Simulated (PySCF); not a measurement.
## Single-point calculation of PbSe

System: PbSe.
Method: CAM-B3LYP/def2-TZVPP, RKS, core potentials def2-svp (PySCF 2.14.0).

The geometry comes from this level: PBE0-D4/def2-TZVP.

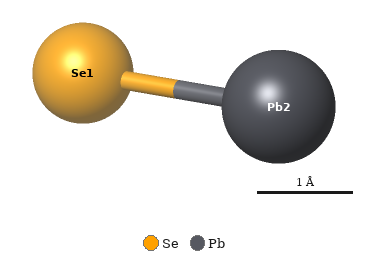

*The structure (ball-and-stick view, seen at an oblique angle; atoms are numbered from 1 in the order of the input). Sticks mark near contacts.*

Bond lengths as drawn: Pb–Se 2.40 Å.

Input (input.py):
```python
from pyscf import gto, dft

mol = gto.M(
    atom=[
    ('Se', (0.000000, -0.000000, -0.004980)),
    ('Pb', (-0.000000, 0.000000, 2.397170)),
],
    max_memory=1860,
    verbose=3,
    basis='def2-tzvpp',
    charge=0,
    ecp={'Pb': 'def2-svp'},
)

ks = dft.RKS(mol)
ks.xc = 'cam-b3lyp'
ks.grids.level = 5
ks.conv_tol = 1e-10
ks.kernel()
if not ks.converged:
    ks = ks.newton().run(ks.mo_coeff, ks.mo_occ)

e_tot = ks.e_tot
print('E(%s) = %.9f' % ('CAM-B3LYP', e_tot))
```

Machine: 1 thread of Arm Neoverse V2, 24 GiB of memory available, shared host.

Launch command:
```bash
OMP_NUM_THREADS=1 python input.py
```

Log:
```
converged SCF energy = -2594.57119080468
E(CAM-B3LYP) = -2594.571190805
```

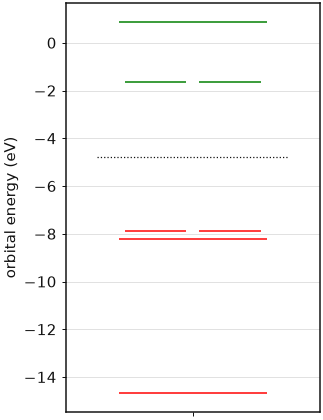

*Orbital energies near the frontier; the dotted line parts filled from empty levels, and levels within 0.02 eV of each other stand side by side.*

Highest filled −7.88 eV, lowest empty −1.65 eV, 6.23 eV apart.

Summary:

| quantity | value |
| --- | --- |
| outcome | converged |
| total energy | −2594.571191 hartree |
| basis functions | 98 |
| HOMO | −7.88 eV |
| LUMO | −1.65 eV |
| dipole moment | 4.07 D |
| wall time | 24 s |
| peak memory | 0.47 GiB |
